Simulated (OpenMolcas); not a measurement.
# BCl (charge +1): single-point calculation

- system: BCl, charge +1, multiplicity 2
- method: HF/STO-3G, UHF (OpenMolcas 26.06)

The geometry is that of the parent species in another charge or spin state. The geometry comes from this level: GFN2-xTB.

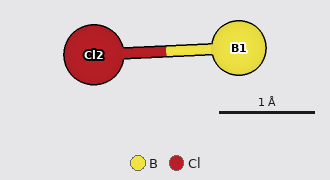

*The input geometry (ball-and-stick view, seen at a tilt; atoms are numbered from 1 in the order of the input).*

Bond lengths as drawn: B–Cl 1.58 Å.

## Input
```
&GATEWAY
  BasLib=$CurrDir
  Coord=struct.xyz
  Basis=STO-3G
  Group=NoSym

&SEWARD

&SCF
  UHF
  Charge=1
  Spin=2
  Scramble=0.25
  PrOrbitals=1 1
```

## File struct.xyz
```
2

B      0.000000     0.000000     0.000000
Cl     0.000000     0.000000     1.578530
```

Hardware: 1 thread of Arm Neoverse V1, 24 GiB of memory available, shared host.

Command:
```bash
export MOLCAS_MEM=1860
pymolcas step1.input > step1.log
```

## Output
```
--- Start Module: gateway ---

                                              &GATEWAY

                       available to each process: 1.9 GB of memory, 1 thread

 Basis Set     1 Label: B.STO-3G
 Basis set is read from library:.
 basistype.tbl is not found

 Basis Set     2 Label: CL.STO-3G
 Basis set is read from library:.
 basistype.tbl is not found

++    Symmetry information:
      ---------------------

                    Character Table for C1

                             E
                    a        1  x, y, xy, Rz, z, xz, Ry, yz, Rx, I
--

++    Basis set information:
      ----------------------

      Basis set label: B.STO-3G.........

      Electronic valence basis set:
      ------------------
      Associated Effective Charge   5.000000 au
      Associated Actual Charge      5.000000 au
      Nuclear Model: Point charge

      Shell  nPrim  nBasis  Cartesian Spherical Contaminant
         s       6       2        X
         p       3       1        X

      Basis set label: CL.STO-3G.........

      Electronic valence basis set:
      ------------------
      Associated Effective Charge  17.000000 au
      Associated Actual Charge     17.000000 au
      Nuclear Model: Point charge

      Shell  nPrim  nBasis  Cartesian Spherical Contaminant
         s       9       3        X
         p       6       2        X
--

++    Molecular structure info:
      -------------------------

                    ************************************************
                    **** Cartesian Coordinates / bohr, angstrom ****
                    ************************************************

     Center  Label                x              y              z                     x              y              z
        1      B1               0.000000       0.000000       0.000000              0.000000       0.000000       0.000000
        2      CL2              0.000000       0.000000       2.982989              0.000000       0.000000       1.578530
--

            Nuclear Potential Energy             28.49490532 au

--- Stop Module: gateway /rc=_RC_ALL_IS_WELL_ ---

--- Start Module: seward ---

                                              &SEWARD

                       available to each process: 1.9 GB of memory, 1 thread

               SEWARD will generate:
                  Multipole Moment integrals up to order  2
                  Kinetic Energy integrals
                  Nuclear Attraction integrals (point charge)
                  One-Electron Hamiltonian integrals
                  Velocity integrals
                  Orbital angular momentum around (  0.0000   0.0000   2.2687 )
                  Velocity quadrupole around (  0.0000   0.0000   2.2687 )
                  Two-Electron Repulsion integrals

                   Integrals are discarded if absolute value <: 1.00E-14
                   Integral cutoff threshold is set to       <: 1.00E-16

            Nuclear Potential Energy             28.49490532 au

      Basis set specifications :
      Symmetry species         a
      Basis functions           14

--- Stop Module: seward /rc=_RC_ALL_IS_WELL_ ---

--- Start Module: scf ---

                                                &SCF

                       available to each process: 1.9 GB of memory, 1 thread

++    Input section:
      --------------

      Header of the integral files:

      Cartesian coordinates in angstrom:
      -----------------------------------------------------
      No.  Label        X            Y            Z
      -----------------------------------------------------
       1   B1         0.00000000   0.00000000   0.00000000
       2   CL2        0.00000000   0.00000000   1.57853000
      -----------------------------------------------------
      Nuclear repulsion energy =   28.49490532
--

++    Orbital specifications:
      -----------------------

      Symmetry species               1
                                     a
      Frozen orbitals                0
      Start temperature = 0.500
      End temperature   = 0.010
      Temperature Factor= 0.460
      Deleted orbitals               0
      Total number of orbitals      14
      Number of basis functions     14
--

      Molecular charge                           1.000

++    Optimization specifications:
      ----------------------------

      SCF Algorithm: Conventional USCF
      D(i)-D(i-1) density differences are used
      Number of density matrices in core                 5
      Maximum number of NDDO SCF iterations            400
      Maximum number of HF SCF iterations              400
      Threshold for SCF energy change             1.00E-09
      Threshold for density matrix                1.00E-04
      Threshold for Fock matrix                   1.50E-04
      Threshold for linear dependence             1.00E-09
      Threshold at which DIIS is turned on        1.50E-01
      Maximum depth in the DIIS procedure                5
      Maximum depth in the BFGS Hessian update          30
      Threshold at which QNR/C2DIIS is turned on  7.50E-02
      Threshold for Norm(delta) (QNR/C2DIIS)      1.00E-03
      All orbitals punched on: UHFORB
--

      Input vectors read from INPORB
      Orbital file label: *Guess orbitals
      Start orbitals are scrambled in order to introduce symmetry breaking

++ Convergence information
                               UHF SCF        iterations: Energy and convergence statistics

Iter     Tot. SCF        One-elec.       Two-elec.     Energy      Max Dij or  Max Fij      DNorm      TNorm      AccCon     Time
         Energy          Energy          Energy        Change      Delta Norm                                                in Sec.
   1  -475.816953916  -702.158191768   197.846332531   0.00E+00    1.34E-01*   2.20E+01*    7.69E+00   7.39E+01   None         0.
   2  -477.591407916  -710.036207281   203.949894044  -1.77E+00*   4.09E-01*   4.48E-01*    3.27E+00   7.53E+01   EDIIS        0.
   3  -478.122292077  -708.331633667   201.714436269  -5.31E-01*   1.62E-01*   6.47E-02*    2.85E+00   7.49E+01   EDIIS        0.
   4  -478.510163641  -710.161688878   203.156619917  -3.88E-01*   1.54E-01*   8.82E-02*    1.17E+00   7.52E+01   EDIIS        0.
   5  -478.568932842  -708.911194017   201.847355854  -5.88E-02*   8.22E-02*   3.51E-02*    7.36E-01   7.49E+01   EDIIS        0.
   6  -478.573733637  -709.369105093   202.300466135  -4.80E-03*   3.66E-02*   1.69E-02*    2.90E-01   7.50E+01   EDIIS        0.

       Fermi aufbau procedure completed!
      nOcc(alpha)=   11
      nOcc(beta) =   10

   7  -478.574879030  -709.193444892   202.123660541  -1.15E-03*   2.05E-02*   6.13E-03*    1.38E-01   7.50E+01   c2DIIS       0.
   8  -478.575268030  -709.268023572   202.197850222  -3.89E-04*   2.30E-02*   4.86E-03*    7.20E-02   7.50E+01   QNRc2DIIS    0.
   9  -478.575404377  -709.232622186   202.162312488  -1.36E-04*   4.06E-02*   3.25E-03*    4.14E-02   7.50E+01   QNRc2DIIS    0.
  10  -478.575516583  -709.234725357   202.164303453  -1.12E-04*   9.30E-03*   1.01E-03*    7.10E-02   7.50E+01   QNRc2DIIS    0.
  11  -478.575524369  -709.243562372   202.173132682  -7.79E-06*   3.66E-03*   4.04E-04*    1.60E-02   7.50E+01   QNRc2DIIS    0.
  12  -478.575525543  -709.243671683   202.173240819  -1.17E-06*   6.90E-04    5.19E-05     7.15E-03   7.50E+01   QNRc2DIIS    0.
  13  -478.575525584  -709.243568895   202.173137989  -4.10E-08*   5.14E-05    1.59E-05     1.34E-03   7.50E+01   QNRc2DIIS    0.
  14  -478.575525585  -709.243567135   202.173136229  -8.84E-10    5.75E-05    7.61E-06     1.00E-04   7.50E+01   QNRc2DIIS    0.

       Convergence after  14 Iterations
--

 *****************************************************************************************************************************
 *                                             SCF/KS-DFT Program, Final results                                             *
 *                                                       Final Results                                                       *
 *****************************************************************************************************************************

::    Total SCF energy                               -478.5755255852
      One-electron energy                            -709.2435671352
      Two-electron energy                             202.1731362291
      Nuclear repulsion energy                         28.4949053209
      Kinetic energy (interpolated)                   469.4939623380
      Virial theorem                                    1.0193433015
      Total spin, S(S+1)                                0.7656825773
      Total spin, S                                     0.5078107845
      Max non-diagonal density matrix element           0.0000246226
      Max non-diagonal Fock matrix element              0.0000068963

      All orbitals with orbital energies smaller than  E(LUMO)+0.5 are printed

++    Molecular orbitals:
      -------------------

      Title: UHF orbitals (alpha)

      Molecular orbitals for symmetry species 1: a

          Orbital            1         2         3         4         5         6         7         8         9        10
          Energy         -104.2173  -10.8756   -8.3215   -8.3123   -8.3123   -7.9892   -1.4644   -0.9563   -0.8139   -0.8139
          Occ. No.          1.0000    1.0000    1.0000    1.0000    1.0000    1.0000    1.0000    1.0000    1.0000    1.0000

          Orbital           11        12        13        14
          Energy           -0.8032   -0.1914   -0.1914    0.2120
          Occ. No.          1.0000    0.0000    0.0000    0.0000

--

      All orbitals with orbital energies smaller than  E(LUMO)+0.5 are printed

++    Molecular orbitals:
      -------------------

      Title: UHF orbitals (beta)

      Molecular orbitals for symmetry species 1: a

          Orbital            1         2         3         4         5         6         7         8         9        10
          Energy         -104.2178  -10.8763   -8.3188   -8.3151   -8.3151   -7.9476   -1.4611   -0.9251   -0.8204   -0.8204
          Occ. No.          1.0000    1.0000    1.0000    1.0000    1.0000    1.0000    1.0000    1.0000    1.0000    1.0000

          Orbital           11        12        13        14
          Energy           -0.2130   -0.1065   -0.1065    0.2673
          Occ. No.          0.0000    0.0000    0.0000    0.0000

--

++    Molecular charges:
      ------------------

      Mulliken charges per centre and basis function type
      ---------------------------------------------------

                            B1                      CL2
                     alpha        beta       alpha        beta
      1s           1.8054      1.2466      2.9772      2.9833
      2px          0.1548      0.0940      1.8452      1.9060
      2pz          0.5302      0.1327      1.6872      1.6374
      2py          0.1548      0.0940      1.8452      1.9060
      Total        2.6453      1.5674      8.3547      8.4326
      Total              4.2126                 16.7874

      Charge            0.7874                  0.2126

      Total electronic charge=   21.000000

      Total            charge=    1.000000
--

++    Molecular orbitals:
      -------------------

      Title: Natural orbitals

      Molecular orbitals for symmetry species 1: a

          Orbital            1         2         3         4         5         6         7         8         9        10
          Energy         -104.2175  -10.8758   -8.3197   -8.3137   -8.3137   -7.9479   -1.4540   -0.9628   -0.8159   -0.8159
          Occ. No.          2.0000    2.0000    2.0000    2.0000    2.0000    2.0000    2.0000    1.9999    1.9962    1.9961

          Orbital           11        12        13        14
          Energy           -0.5087   -0.1502   -0.1502    0.2326
          Occ. No.          1.0000    0.0039    0.0038    0.0001

--

++    Molecular properties:
      ---------------------

      Charge (e):
                      =    1.0000
      Dipole Moment (debye):
      Origin of the operator (angstrom)=    0.0000    0.0000    1.2006
                   X=  1.9963E-07               Y= -4.4726E-07               Z= -4.4159E+00           Total=  4.4159E+00
      Center of Charge (angstrom)
                     X=    0.00000004               Y=   -0.00000009               Z=    0.28119449
      Quadrupole Moment (debye*angstrom):
      Origin of the operator (angstrom)=    0.0000    0.0000    1.2006
                  XX= -1.4494E+01              XY=  1.0303E-07              XZ=  1.9819E-06              YY= -1.4494E+01
                  YZ=  2.2448E-06              ZZ= -9.4470E+00
      In traceless form (debye*angstrom)
                  XX= -2.5236E+00              XY=  1.5455E-07              XZ=  2.9729E-06              YY= -2.5236E+00
                  YZ=  3.3672E-06              ZZ=  5.0472E+00
--

--- Stop Module: scf /rc=_RC_ALL_IS_WELL_ ---

.##################.
.# Happy landing! #.
.##################.

    Timing: Wall=1.52 User=1.13 System=0.39
```

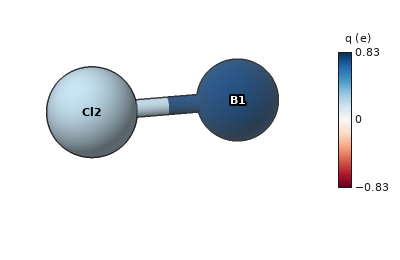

*Mulliken charges, as the colour of each atom (ball-and-stick view, seen at a tilt; atoms are numbered from 1 in the order of the input).*

By element: B +0.79 and Cl +0.21 e.

## Summary

```csv
quantity,value
outcome,converged
total energy,−478.575526 hartree
basis functions,14
⟨S²⟩,0.766
wall time,1.8 s
peak memory,0.37 GiB
```
